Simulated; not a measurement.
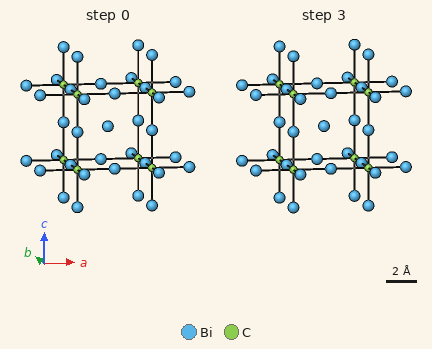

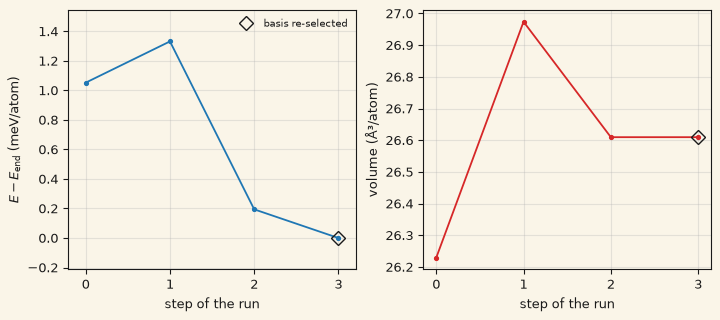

First and last geometry of a relaxation of crystalline Bi4C (a generated structure, set up in Pm-3m) (coarse preliminary run), with the history of the run. The picture is a ball-and-stick view of the cell of the calculation, seen slightly off an axis.

The calculation used an electronic-structure code, DFT PBE, scalar-relativistic, plane waves, PAW. (plane-wave cutoff 420 eV; k-point mesh 4 × 4 × 4; occupations gaussian; smearing width 0.1 eV; no spin polarisation; cell and atoms relaxed; force threshold 0.04 eV/Å; at most 70 steps)

Did the run converge, and what did it change?

Answer. It converged. The energy falls by 1.1 meV per atom in 2 accepted moves (3 points after the start). All forces vanish by symmetry, so only the cell relaxes. The pressure goes from 0.89 to −0.02 GPa. At 1 point the geometry stayed and the basis and grid were re-selected for the new cell (energy shift of 0.2 meV per atom at most each time). The atoms keep their places relative to the cell (all moves are under 0.005 Å). The drawn cell changes as follows: a = b = c 5.081 → 5.105 Å (+0.5 %); the volume changes by +1.4 %. Near-neighbour distances that change, for instance: Bi–C 2.540 → 2.553 Å. The space group stays Pm-3m (No. 221).

Run time: the PBE cell relaxation behind this (5 atoms in its input) needed 11 s of wall time on one thread of Arm Neoverse V2, with a peak memory of 0.37 GiB. Command: `dft run input.yaml --threads 1 --pin off --max-ram 2560MiB --backend cpu --events-out ev --progress --plain --runs-dir out`. The host was shared with other jobs. The program was a development build.
